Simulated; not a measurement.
## Molecular dynamics of C2H9AlO (part 2 of 3)

C2H9AlO; RKS CAM-B3LYP-D4/STO-3G.

Geometry of the input (Å):
```
Al -0.9426  -0.2810  0.8767
O  0.5319  0.7801  0.4618
C  0.5295  1.8676  -0.4432
H  -1.0254  -0.7014  2.4008
H  -2.2101  0.1754  0.0334
H  0.6179  -0.3196  -0.0100
C  0.2042  -1.7122  -0.2051
H  1.5584  2.1533  -0.6710
H  0.0207  2.7196  0.0126
H  0.0114  1.6150  -1.3746
H  0.9812  -2.2640  0.3266
H  -0.7094  -2.3256  -0.1331
H  0.4322  -1.7072  -1.2749
```

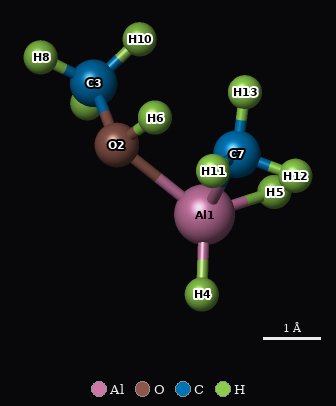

The geometry at step 10 of the log (ball-and-stick view, seen at a tilt; atoms are numbered from 1 in the order of the input).

### Trajectory as extended XYZ, continued
```
13
Properties=species:S:1:pos:R:3:forces:R:3 step=2 time_fs=2.0 energy=-10726.82225 temperature=1092.1
Al   -0.9556   -0.2805    0.8883   -0.7090  -0.5529   0.3551
O     0.5598    0.7711    0.4519   -1.0446  -2.3767   0.6331
C     0.5438    1.9035   -0.4473   -1.2764  -3.5788  -1.3781
H    -1.0762   -0.7816    2.4000    0.3101   0.8942  -1.9007
H    -2.2391    0.0025    0.0084    1.5393  -0.0143   0.9913
H     0.6018   -0.2885   -0.1047    0.5559   1.0605   0.7749
C     0.1944   -1.7220   -0.2038    2.5549   2.4775   3.0755
H     1.5540    2.1929   -0.5775    1.7022   0.8127  -0.9593
H    -0.0406    2.6867   -0.1221   -1.5868   2.9161   2.0193
H    -0.0212    1.6047   -1.3551    0.9992   0.0829  -0.6398
H     1.0096   -2.2682    0.3458   -1.0155   0.6235  -0.7612
H    -0.6545   -2.2904   -0.1832   -3.0349  -2.3841   0.4467
H     0.3970   -1.6936   -1.2209    1.0057   0.0394  -2.6568
13
Properties=species:S:1:pos:R:3:forces:R:3 step=3 time_fs=3.0 energy=-10726.88854 temperature=1121.3
Al   -0.9626   -0.2805    0.8944   -0.0929  -1.1277  -0.0146
O     0.5728    0.7643    0.4476   -1.3237  -1.7412   0.2524
C     0.5495    1.9176   -0.4510   -1.7685  -2.6743  -0.8947
H    -1.0973   -0.8095    2.3717    0.3312   0.9438  -1.4769
H    -2.2309   -0.0856    0.0104    1.2009   0.3433   0.7865
H     0.6020   -0.2574   -0.1429    0.5134   0.9242   1.0570
C     0.1922   -1.7242   -0.1999    1.8106   2.3268   2.5170
H     1.5752    2.2236   -0.5434    0.9337   0.6746  -0.9761
H    -0.0924    2.7093   -0.1632   -0.6528   1.7499   1.7859
H    -0.0259    1.6008   -1.3546    1.4262   0.0622  -0.6241
H     1.0111   -2.2622    0.3456   -0.9649   0.5246  -0.7161
H    -0.6648   -2.3027   -0.2026   -2.4158  -2.0628   0.4728
H     0.3921   -1.6864   -1.2274    1.0025   0.0568  -2.1691
13
Properties=species:S:1:pos:R:3:forces:R:3 step=4 time_fs=4.0 energy=-10727.02172 temperature=1197.6
Al   -0.9696   -0.2808    0.9004    0.6859  -1.6297  -0.5687
O     0.5851    0.7564    0.4435   -1.5521  -0.9282  -0.0468
C     0.5538    1.9295   -0.4554   -2.0652  -0.9887  -0.2201
H    -1.1153   -0.8285    2.3293    0.3180   0.8698  -0.7368
H    -2.2112   -0.1705    0.0200    0.6609   0.6968   0.4444
H     0.6072   -0.2174   -0.1709    0.5143   0.6697   1.1404
C     0.1913   -1.7246   -0.1939   -0.3264   1.6003   0.7618
H     1.6054    2.2607   -0.5186   -0.3110   0.3218  -0.9066
H    -0.1504    2.7487   -0.1873    0.7875   0.0104   1.3100
H    -0.0170    1.5976   -1.3601    1.6271   0.0686  -0.6092
H     1.0032   -2.2513    0.3385   -0.5027   0.1596  -0.3977
H    -0.6982   -2.3348   -0.2176   -0.5361  -0.8814   0.4586
H     0.3968   -1.6787   -1.2546    0.6997   0.0311  -0.6292
13
Properties=species:S:1:pos:R:3:forces:R:3 step=5 time_fs=5.0 energy=-10726.84131 temperature=1077.9
Al   -0.9764   -0.2818    0.9062    1.5756  -1.9647  -1.3018
O     0.5965    0.7480    0.4393   -1.7378   0.0974  -0.1496
C     0.5565    1.9407   -0.4600   -1.9540   0.3163   0.3580
H    -1.1303   -0.8391    2.2799    0.2660   0.6586   0.2872
H    -2.1852   -0.2488    0.0338   -0.0190   1.0021  -0.0007
H     0.6173   -0.1710   -0.1881    0.5539   0.2277   0.9442
C     0.1902   -1.7237   -0.1873   -2.5123   1.0143  -1.1060
H     1.6326    2.3009   -0.5025   -1.3947  -0.0676  -0.8137
H    -0.2009    2.7882   -0.1987    1.8714  -1.3175   0.9142
H     0.0075    1.5950   -1.3715    1.6073   0.1047  -0.5916
H     0.9906   -2.2388    0.3277    0.2053  -0.3481   0.0747
H    -0.7368   -2.3753   -0.2281    1.2163   0.2690   0.4528
H     0.4081   -1.6708   -1.2878    0.3219   0.0078   0.9324
13
Properties=species:S:1:pos:R:3:forces:R:3 step=6 time_fs=6.0 energy=-10726.46098 temperature=826.0
Al   -0.9826   -0.2834    0.9115    2.4626  -2.0936  -2.1521
O     0.6068    0.7397    0.4351   -1.8991   1.3770   0.0514
C     0.5576    1.9521   -0.4643   -1.5985   0.9432   0.7821
H    -1.1427   -0.8434    2.2332    0.1818   0.3460   1.4492
H    -2.1594   -0.3174    0.0476   -0.7097   1.2248  -0.4620
H     0.6327   -0.1225   -0.1962    0.6134  -0.4789   0.4137
C     0.1871   -1.7219   -0.1816   -3.9248   0.6686  -2.3015
H     1.6464    2.3404   -0.4942   -1.9976  -0.3663  -0.6977
H    -0.2335    2.8151   -0.2015    2.3863  -2.0482   0.6292
H     0.0473    1.5934   -1.3885    1.4187   0.1572  -0.5588
H     0.9800   -2.2297    0.3175    0.8077  -0.7543   0.4750
H    -0.7637   -2.4133   -0.2344    2.2575   1.0060   0.4329
H     0.4226   -1.6627   -1.3121    0.0018   0.0185   1.9386
13
Properties=species:S:1:pos:R:3:forces:R:3 step=7 time_fs=7.0 energy=-10726.20974 temperature=658.8
Al   -0.9879   -0.2858    0.9161    3.1593  -2.1011  -2.9364
O     0.6159    0.7322    0.4309   -2.0510   2.7987   0.5244
C     0.5574    1.9643   -0.4679   -1.1945   0.8912   1.0063
H    -1.1533   -0.8444    2.2003    0.0968   0.0570   2.4300
H    -2.1403   -0.3744    0.0570   -1.2286   1.3611  -0.8045
H     0.6540   -0.0785   -0.2003    0.6689  -1.3774  -0.3612
C     0.1808   -1.7197   -0.1777   -4.1973   0.3010  -2.5168
H     1.6412    2.3765   -0.4925   -2.0445  -0.5074  -0.5461
H    -0.2432    2.8224   -0.1982    2.3761  -2.2478   0.4355
H     0.1008    1.5933   -1.4108    1.1298   0.2285  -0.4651
H     0.9770   -2.2277    0.3119    0.9145  -0.7927   0.5739
H    -0.7690   -2.4416   -0.2364    2.5941   1.3278   0.3764
H     0.4370   -1.6544   -1.3179   -0.2237   0.0612   2.2834
13
Properties=species:S:1:pos:R:3:forces:R:3 step=8 time_fs=8.0 energy=-10726.29343 temperature=713.4
Al   -0.9921   -0.2889    0.9196    3.4706  -2.1768  -3.3808
O     0.6239    0.7263    0.4270   -2.1695   3.8761   0.8922
C     0.5562    1.9771   -0.4708   -0.7959   0.1066   0.9396
H    -1.1631   -0.8448    2.1907    0.0619  -0.0309   2.8297
H    -2.1331   -0.4183    0.0587   -1.4181   1.4399  -0.9024
H     0.6817   -0.0477   -0.2079    0.6838  -2.0151  -0.9559
C     0.1712   -1.7171   -0.1758   -3.3454  -0.1568  -1.7914
H     1.6163    2.4077   -0.4961   -1.5297  -0.4476  -0.3535
H    -0.2302    2.8081   -0.1907    1.8289  -1.9128   0.3517
H     0.1651    1.5954   -1.4376    0.7874   0.3367  -0.2526
H     0.9829   -2.2334    0.3118    0.4542  -0.4117   0.3519
H    -0.7494   -2.4572   -0.2349    2.3091   1.2665   0.2723
H     0.4493   -1.6456   -1.3018   -0.3373   0.1259   1.9993
13
Properties=species:S:1:pos:R:3:forces:R:3 step=9 time_fs=9.0 energy=-10726.60653 temperature=915.0
Al   -0.9951   -0.2929    0.9220    3.3230  -2.4496  -3.3243
O     0.6305    0.7228    0.4237   -2.1567   4.0148   0.6127
C     0.5544    1.9901   -0.4729   -0.2739  -1.5150   0.4939
H    -1.1722   -0.8455    2.2082    0.1095   0.1681   2.4568
H    -2.1394   -0.4484    0.0517   -1.2415   1.4952  -0.7210
H     0.7159   -0.0362   -0.2246    0.5823  -1.8116  -0.8103
C     0.1589   -1.7147   -0.1754   -1.7251  -0.4181  -0.3653
H     1.5768    2.4346   -0.5031   -0.4902  -0.1610  -0.1255
H    -0.1997    2.7756   -0.1799    0.6385  -0.9474   0.4504
H     0.2369    1.6007   -1.4668    0.3929   0.4831   0.0867
H     0.9930   -2.2430    0.3151   -0.2521   0.1743   0.0139
H    -0.7078   -2.4607   -0.2308    1.3981   0.7550   0.1160
H     0.4584   -1.6355   -1.2665   -0.3049   0.2124   1.1160
13
Properties=species:S:1:pos:R:3:forces:R:3 step=10 time_fs=10.0 energy=-10726.75671 temperature=1010.0
Al   -0.9968   -0.2976    0.9231    2.8250  -2.8565  -2.8754
O     0.6358    0.7218    0.4207   -1.9274   3.2796  -0.3211
C     0.5524    2.0019   -0.4746    0.5756  -3.8052  -0.3012
H    -1.1803   -0.8447    2.2492    0.2207   0.5539   1.5059
H    -2.1575   -0.4643    0.0379   -0.8006   1.5368  -0.3388
H     0.7557   -0.0420   -0.2491    0.3134  -0.8228   0.0603
C     0.1451   -1.7127   -0.1753    0.2126  -0.1235   1.4495
H     1.5326    2.4600   -0.5113    0.8489   0.2997   0.1250
H    -0.1631    2.7339   -0.1647   -1.1563   0.5886   0.7966
H     0.3125    1.6106   -1.4952   -0.0727   0.6216   0.4650
H     1.0008   -2.2509    0.3185   -0.8246   0.7041  -0.2263
H    -0.6527   -2.4570   -0.2255   -0.1121  -0.3058  -0.0888
H     0.4646   -1.6235   -1.2206   -0.1025   0.3296  -0.2508
13
Properties=species:S:1:pos:R:3:forces:R:3 step=11 time_fs=11.0 energy=-10726.55342 temperature=888.2
Al   -0.9976   -0.3035    0.9232    2.1812  -3.2262  -2.2904
O     0.6399    0.7227    0.4175   -1.5403   2.3037  -1.3570
C     0.5508    2.0106   -0.4765    1.5757  -5.7092  -1.0690
H    -1.1863   -0.8385    2.3047    0.3463   0.9423   0.3716
H    -2.1834   -0.4654    0.0208   -0.2578   1.5528   0.1128
H     0.7986   -0.0557   -0.2731   -0.0428   0.3310   1.0561
C     0.1316   -1.7107   -0.1740    1.8890   0.6760   3.1387
H     1.4965    2.4883   -0.5183    1.9193   0.7103   0.3938
H    -0.1375    2.6979   -0.1420   -2.8123   1.9491   1.1774
H     0.3875    1.6265   -1.5192   -0.5938   0.6702   0.7255
H     1.0007   -2.2521    0.3197   -1.0539   1.0224  -0.2679
H    -0.5987   -2.4562   -0.2211   -1.7954  -1.6897  -0.3210
H     0.4698   -1.6082   -1.1770    0.1849   0.4673  -1.6706
13
Properties=species:S:1:pos:R:3:forces:R:3 step=12 time_fs=12.0 energy=-10726.40347 temperature=798.1
Al   -0.9976   -0.3104    0.9225    1.5658  -3.4266  -1.7606
O     0.6432    0.7250    0.4135   -1.1435   1.5560  -2.0478
C     0.5505    2.0147   -0.4793    1.9912  -5.6081  -1.0397
H    -1.1890   -0.8233    2.3637    0.4470   1.2084  -0.6363
H    -2.2117   -0.4517    0.0048    0.2516   1.5286   0.5232
H     0.8410   -0.0662   -0.2869   -0.3406   1.1820   1.6887
C     0.1195   -1.7082   -0.1702    2.4546   1.1495   3.8957
H     1.4788    2.5233   -0.5215    2.0739   0.7367   0.6830
H    -0.1388    2.6805   -0.1079   -2.9989   1.9104   0.9561
H     0.4567    1.6488   -1.5362   -1.0957   0.5667   0.7349
H     0.9905   -2.2435    0.3184   -0.8782   1.0701  -0.0949
H    -0.5619   -2.4716   -0.2198   -2.6241  -2.4280  -0.5280
H     0.4768   -1.5885   -1.1495    0.2969   0.5544  -2.3743
13
Properties=species:S:1:pos:R:3:forces:R:3 step=13 time_fs=13.0 energy=-10726.58965 temperature=912.5
Al   -0.9970   -0.3187    0.9212    1.0666  -3.4043  -1.3515
O     0.6457    0.7282    0.4083   -0.8730   1.2091  -2.2353
C     0.5518    2.0144   -0.4830    1.7141  -3.5107   0.0164
H    -1.1874   -0.7965    2.4167    0.5084   1.3185  -1.3817
H    -2.2377   -0.4233   -0.0062    0.6525   1.4567   0.8300
H     0.8802   -0.0655   -0.2846   -0.4741   1.5494   1.7855
C     0.1095   -1.7048   -0.1633    1.5554   0.5395   3.2070
H     1.4809    2.5655   -0.5182    1.2711   0.2634   0.9487
H    -0.1689    2.6815   -0.0647   -1.6379   0.5661  -0.0421
H     0.5156    1.6766   -1.5462   -1.4803   0.3280   0.4839
H     0.9718   -2.2247    0.3162   -0.3283   0.8434   0.2598
H    -0.5502   -2.5102   -0.2235   -1.9996  -1.6580  -0.6247
H     0.4866   -1.5635   -1.1446    0.0252   0.4989  -1.8961
13
Properties=species:S:1:pos:R:3:forces:R:3 step=14 time_fs=14.0 energy=-10726.79489 temperature=1049.4
Al   -0.9960   -0.3281    0.9193    0.7056  -3.1557  -1.0589
O     0.6477    0.7322    0.4017   -0.8402   1.3509  -1.8734
C     0.5545    2.0112   -0.4866    1.3539  -1.0279   1.4046
H    -1.1809   -0.7571    2.4565    0.5331   1.2887  -1.8402
H    -2.2574   -0.3810   -0.0093    0.9186   1.3369   1.0099
H     0.9149   -0.0499   -0.2652   -0.3746   1.3385   1.3162
C     0.1006   -1.7009   -0.1538   -0.0288  -0.6022   1.4908
H     1.4952    2.6102   -0.5058    0.1138  -0.4634   1.1006
H    -0.2146    2.6878   -0.0218    0.0112  -0.8277  -1.1625
H     0.5602    1.7075   -1.5516   -1.6843   0.0420   0.1044
H     0.9501   -2.1977    0.3164    0.4544   0.4090   0.7031
H    -0.5576   -2.5648   -0.2332   -0.6708   0.0054  -0.5562
H     0.4967   -1.5336   -1.1579   -0.4919   0.3055  -0.6383
13
Properties=species:S:1:pos:R:3:forces:R:3 step=15 time_fs=15.0 energy=-10726.82176 temperature=1078.8
Al   -0.9948   -0.3386    0.9171    0.4877  -2.7021  -0.8726
O     0.6492    0.7369    0.3940   -1.1357   2.0382  -0.9712
C     0.5583    2.0071   -0.4891    1.1205   0.7836   2.4812
H    -1.1693   -0.7053    2.4786    0.5268   1.1484  -2.0217
H    -2.2683   -0.3258   -0.0027    1.0445   1.1763   1.0601
H     0.9460   -0.0214   -0.2331    0.0198   0.4894   0.3260
C     0.0918   -1.6976   -0.1431   -1.3604  -1.4760  -0.3331
H     1.5105    2.6505   -0.4828   -0.8360  -1.1219   1.0900
H    -0.2603    2.6862    0.0099    1.1744  -1.6335  -1.9115
H     0.5888    1.7388   -1.5559   -1.7077  -0.1960  -0.2031
H     0.9326   -2.1669    0.3234    1.1611  -0.0439   1.0557
H    -0.5715   -2.6193   -0.2483    0.4600   1.4772  -0.3566
H     0.5020   -1.5009   -1.1773   -0.9549   0.0604   0.6570
13
Properties=species:S:1:pos:R:3:forces:R:3 step=16 time_fs=16.0 energy=-10726.84908 temperature=1111.0
Al   -0.9934   -0.3502    0.9146    0.4182  -2.0840  -0.8040
O     0.6501    0.7429    0.3857   -1.7228   3.0306   0.2155
C     0.5630    2.0037   -0.4896    0.9198   1.7284   2.9774
H    -1.1527   -0.6426    2.4814    0.4939   0.9268  -1.9284
H    -2.2692   -0.2594    0.0140    1.0312   0.9890   0.9871
H     0.9773    0.0117   -0.1980    0.6726  -0.7626  -0.8882
C     0.0818   -1.6954   -0.1326   -1.9062  -2.0101  -1.5461
H     1.5179    2.6800   -0.4495   -1.3634  -1.5344   0.9371
H    -0.2947    2.6690    0.0233    1.7540  -1.8608  -2.2167
H     0.6010    1.7682   -1.5623   -1.5902  -0.3322  -0.2701
H     0.9263   -2.1364    0.3405    1.3738  -0.2601   1.0924
H    -0.5809   -2.6596   -0.2667    1.1201   2.3303  -0.1079
H     0.4982   -1.4675   -1.1905   -1.2013  -0.1609   1.5518
13
Properties=species:S:1:pos:R:3:forces:R:3 step=17 time_fs=17.0 energy=-10727.12958 temperature=1311.3
Al   -0.9919   -0.3625    0.9118    0.4873  -1.3644  -0.8858
O     0.6498    0.7508    0.3775   -2.1945   3.4337   0.9878
C     0.5684    2.0017   -0.4877    0.6994   1.8987   2.8159
H    -1.1313   -0.5709    2.4658    0.4395   0.6557  -1.5492
H    -2.2602   -0.1835    0.0402    0.8886   0.7946   0.8064
H     1.0151    0.0376   -0.1713    1.2055  -1.5383  -1.5870
C     0.0703   -1.6948   -0.1234   -1.5471  -2.3456  -1.8644
H     1.5123    2.6949   -0.4071   -1.4466  -1.6325   0.6936
H    -0.3123    2.6339    0.0156    1.7948  -1.6233  -2.1259
H     0.5981    1.7945   -1.5712   -1.3639  -0.3657  -0.0510
H     0.9331   -2.1085    0.3681    0.9023  -0.1555   0.7198
H    -0.5797   -2.6777   -0.2863    1.3444   2.5529   0.1172
H     0.4829   -1.4357   -1.1887   -1.2096  -0.3102   1.9227
13
Properties=species:S:1:pos:R:3:forces:R:3 step=18 time_fs=18.0 energy=-10727.68521 temperature=1687.3
Al   -0.9902   -0.3752    0.9087    0.6535  -0.6274  -1.1466
O     0.6483    0.7607    0.3699   -1.9547   2.3883   0.7946
C     0.5744    2.0012   -0.4836    0.5235   1.3614   2.0154
H    -1.1058   -0.4928    2.4353    0.3740   0.3765  -0.8878
H    -2.2428   -0.0999    0.0742    0.6476   0.6130   0.5474
H     1.0644    0.0487   -0.1598    1.0533  -0.9975  -1.1969
C     0.0576   -1.6961   -0.1157   -0.5950  -2.3647  -1.3713
H     1.4927    2.6941   -0.3580   -1.0957  -1.3723   0.4213
H    -0.3128    2.5833   -0.0126    1.2360  -0.9544  -1.6444
H     0.5820    1.8173   -1.5806   -1.0315  -0.3325   0.3483
H     0.9486   -2.0820    0.4025    0.0143   0.0939   0.0957
H    -0.5655   -2.6714   -0.3046    1.1741   2.1566   0.2634
H     0.4561   -1.4068   -1.1686   -0.9993  -0.3409   1.7608
```

Cost: a run of the calculation behind this (13 atoms in its input) took 32 s on 4 threads of Arm Neoverse N1. Command: `dft run in.yaml --threads 4 --pin off --events-out ev --progress --plain --max-ram 9574MiB`. The host was shared, and the program was a development build.
